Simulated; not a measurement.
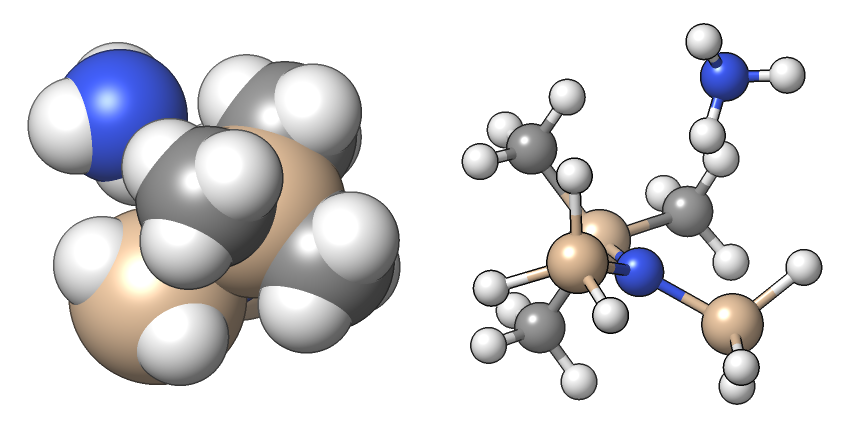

Both panels show the same species. Colours: silicon light orange, carbon grey, nitrogen blue, hydrogen white.

The computed structure is the end point of a PBE0-D4/def2-TZVP optimisation.

Identify the structure.

Formula C3H18N2Si3. Judged by distances it falls into 2 fragments: C3H15NSi3, NH3. This geometry has Cs symmetry. Coordination: 3 Si tetrahedral; 3 C tetrahedral; 1 N trigonal planar; 1 N trigonal pyramidal.

Run time: the PBE0-D4/def2-TZVP run behind this needed 2.1 min on one NVIDIA H100 GPU, with 4 threads of AMD EPYC 7R13. Shared host and GPU; development build.
